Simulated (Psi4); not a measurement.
**HF/cc-pVDZ run of C3H8S2 (methyl ethyl disulfide)**

What is the vertical singlet–triplet gap of C3H8S2 (methyl ethyl disulfide) at HF/cc-pVDZ? 

Program for the calculation: Psi4 1.11.

## Step 1: Starting point

C3H8S2 has 13 atoms, charge 0, and is taken as a singlet. As SMILES, `CCSSC`. The coordinates come from a PBE0-D4/def2-TZVP relaxation.

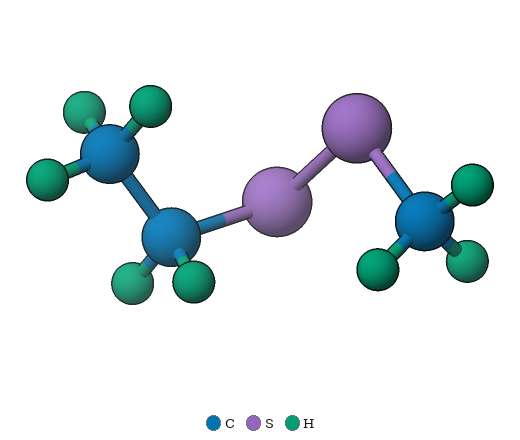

Viewed from a chosen angle; carbon blue, sulfur purple, hydrogen teal.

## Step 2: Energy and gradient at HF/cc-pVDZ

calc.inp reads:

```
memory 1600 MB

molecule m {
  C     -0.754600    -1.111400     1.596000
  C      0.476600    -1.029400     0.722400
  S      0.129800    -1.112800    -1.058200
  S     -0.933400     0.575000    -1.424800
  C      0.348000     1.811000    -1.723300
  H     -1.434300    -0.285200     1.378000
  H     -1.291200    -2.047100     1.428500
  H     -0.479000    -1.054000     2.652700
  H      1.143700    -1.881700     0.888600
  H      1.055200    -0.124700     0.922000
  H     -0.173100     2.734700    -1.985900
  H      0.986200     1.506900    -2.551900
  H      0.946500     1.983900    -0.829200
  units angstrom
  symmetry c1
}

set globals {
  basis cc-pVDZ
  reference rhf
  puream true
  e_convergence 1e-09
  d_convergence 1e-08
  scf_type pk
}

energy_value, wavefunction = gradient("hf", return_wfn=True)
```

Run with:

```console
$ psi4 -i calc.inp -o calc.out -n 1
```

calc.out:

```text
Psi4 1.11 release

gradient() will perform analytic gradient computation.

   => Loading Basis Set <=

    Name: CC-PVDZ
    Role: ORBITAL
    Keyword: BASIS

         ---------------------------------------------------------
                                   SCF
                              RHF Reference
                        1 Threads,   1525 MiB Core
         ---------------------------------------------------------

  ==> Geometry <==

    Molecular point group: c1
    Full point group: C1

    Geometry (in Angstrom), charge = 0, multiplicity = 1:

       Center              X                  Y                   Z               Mass
    ------------   -----------------  -----------------  -----------------  -----------------
         C           -0.531531923508    -0.923329674940     2.247142341278    12.000000000000
         C            0.699668076492    -0.841329674940     1.373542341278    12.000000000000
         S            0.352868076492    -0.924729674940    -0.407057658722    31.972071174400
[... 9 lines of this table left out ...]
         H            1.169568076492     2.171970325060    -0.178057658722     1.007825032230

  Running in c1 symmetry.

[... 78 lines left out ...]
   @RHF iter   1:  -913.22129601436791   -4.37686e-01   3.28958e-03 ADIIS/DIIS
[... 2 lines left out ...]
   @RHF iter   4:  -913.33062960466509   -1.69925e-03   8.01080e-05 DIIS
[... 2 lines left out ...]
   @RHF iter   7:  -913.33070194728805   -2.26092e-07   1.01439e-06 DIIS
[... 2 lines left out ...]
   @RHF iter  10:  -913.33070196850633   -4.64865e-10   4.56269e-08 DIIS
[... 2 lines left out ...]
  Energy and wave function converged.
[... 32 lines left out ...]
    Nuclear Repulsion Energy =            299.6504379362662007
[... 2 lines left out ...]
    Total Energy =                       -913.3307019685937576
[... 16 lines left out ...]
 Dipole Z            :         -6.0832141            6.6360677            0.5528536
[... 10 lines left out ...]
  ==> Geometry <==

    Molecular point group: c1
    Full point group: C1

    Geometry (in Angstrom), charge = 0, multiplicity = 1:

       Center              X                  Y                   Z               Mass
    ------------   -----------------  -----------------  -----------------  -----------------
         C           -0.531531923508    -0.923329674940     2.247142341278    12.000000000000
         C            0.699668076492    -0.841329674940     1.373542341278    12.000000000000
         S            0.352868076492    -0.924729674940    -0.407057658722    31.972071174400
[... 9 lines of this table left out ...]
         H            1.169568076492     2.171970325060    -0.178057658722     1.007825032230

  Nuclear repulsion =  299.650437936266201

  ==> Basis Set <==

  Basis Set: CC-PVDZ
    Blend: CC-PVDZ
    Number of shells: 58
    Number of basis functions: 118
    Number of Cartesian functions: 123
    Spherical Harmonics?: true
    Max angular momentum: 2

  ==> DirectJKGrad: Integral-Direct SCF Gradients <==

    Gradient:                    1
    J tasked:                  Yes
    K tasked:                  Yes
    wK tasked:                  No
    Integrals threads:           1
    Schwarz Cutoff:          1E-12

  -Total Gradient:
     Atom            X                  Y                   Z
    ------   -----------------  -----------------  -----------------
       1        0.004849269814    -0.000434800612    -0.003511274267
       2       -0.006669579397    -0.000450805325    -0.002431475768
       3       -0.007990464922     0.014550070428     0.003745841464
[... 9 lines of this table left out ...]
      13        0.000092614065     0.000000794631     0.000930517489

	total time  =         17 seconds =       0.28 minutes

    Psi4 run time: 0:00:24.50
```

Wall time 25 s (1 thread of AMD EPYC 9R45 (Zen 5), shared host); peak memory 0.66 GiB.

## Step 3: The triplet at the same level

c3h8s2.xyz reads:

```xyz
13
C3H8S2
C     -0.754600    -1.111400     1.596000
C      0.476600    -1.029400     0.722400
S      0.129800    -1.112800    -1.058200
S     -0.933400     0.575000    -1.424800
C      0.348000     1.811000    -1.723300
H     -1.434300    -0.285200     1.378000
H     -1.291200    -2.047100     1.428500
H     -0.479000    -1.054000     2.652700
H      1.143700    -1.881700     0.888600
H      1.055200    -0.124700     0.922000
H     -0.173100     2.734700    -1.985900
H      0.986200     1.506900    -2.551900
H      0.946500     1.983900    -0.829200
```

job.py reads:

```python
import psi4

psi4.set_memory('1600 MB')
psi4.set_num_threads(1)
psi4.set_output_file('c3h8s2.out', False)

with open('c3h8s2.xyz') as f:
    atoms = ''.join(f.readlines()[2:])
molecule = psi4.geometry('0 3\n' + atoms + 'symmetry c1\nno_reorient\nno_com')

options = {'basis': 'cc-pVDZ', 'reference': 'uhf', 'puream': True, 'e_convergence': 1e-09, 'd_convergence': 1e-08, 'scf_type': 'pk', 'maxiter': 200}
psi4.set_options(options)

e, wfn = psi4.gradient('scf', return_wfn=True)
print('gradient / Eh bohr^-1')
print(e.np.round(6))
print(f'energy = {wfn.energy():.10f} Eh')
```

Run with:

```console
$ python job.py
```

c3h8s2.out, cut to the lines that bear on the results:

```text
[...]
  Running in c1 symmetry.
[...]
   @UHF iter   1:  -913.03467658709826   -2.51067e-01   3.28669e-03 DIIS/ADIIS
[...]
   @UHF iter  21:  -913.16379558480207   -9.64064e-11   2.19525e-08 DIIS
[...]
   @S^2 Expected:                2.000000000E+00
[...]
  Nuclear repulsion =  299.650437936266201
[...]
    Number of basis functions: 118
[...]
  -Total Gradient:
     Atom            X                  Y                   Z
    ------   -----------------  -----------------  -----------------
       1        0.004092490558    -0.000171301000    -0.002983166262
       2       -0.013114542838     0.001722186061    -0.002641362275
       3       -0.088631542909     0.156330271025    -0.017022893926
[... 9 lines of this table left out ...]
      13       -0.000639350873     0.004951835894    -0.000712466461
[...]
```

On the terminal:

```text
gradient / Eh bohr^-1
[[ 4.09200e-03 -1.71000e-04 -2.98300e-03]
 [-1.31150e-02  1.72200e-03 -2.64100e-03]
 [-8.86320e-02  1.56330e-01 -1.70230e-02]
 [ 8.90910e-02 -1.44526e-01  3.18110e-02]
 [ 1.11160e-02 -1.87910e-02  1.95900e-03]
 [ 1.67900e-03  7.37000e-04 -2.42500e-03]
 [-1.30000e-04 -8.31000e-04  3.14000e-04]
 [ 1.10000e-05  2.80000e-05 -2.11000e-04]
 [ 2.39400e-03 -4.84300e-03 -3.66400e-03]
 [ 7.24000e-04 -1.30000e-04 -2.84800e-03]
 [-6.86200e-03 -3.71000e-04  2.98000e-04]
 [ 2.70000e-04  5.89300e-03 -1.87500e-03]
 [-6.39000e-04  4.95200e-03 -7.12000e-04]]
energy = -913.1637955848 Eh
```

Run time: 26 s. Hardware: 1 thread of AMD EPYC 9R45 (Zen 5), shared host; peak memory 0.66 GiB.

## Step 4: Outcome

At HF/cc-pVDZ:

| quantity | value |
| --- | --- |
| singlet: total energy | -913.33070 Eh |
| singlet: dipole moment | 2.24 D |
| singlet: HOMO energy | -9.38 eV |
| singlet: LUMO energy | 4.15 eV |
| singlet: HOMO–LUMO gap | 13.53 eV |
| singlet: largest force on an atom | 0.887 eV/Å |
| triplet: total energy | -913.16380 Eh |
| triplet: dipole moment | 3.08 D |
| triplet: HOMO energy (highest over α and β) | -4.64 eV |
| triplet: LUMO energy (lowest over α and β) | -0.02 eV |
| triplet: ⟨S²⟩ | 2.027 |
| triplet: largest force on an atom | 9.282 eV/Å |
| vertical energy of the triplet above the singlet | 4.542 eV |

In words: At this shape the triplet lies 4.54 eV (438 kJ/mol) above the singlet. The largest force (singlet) is 0.89 eV/Å: the shape isn't a stationary point for this species at this level.
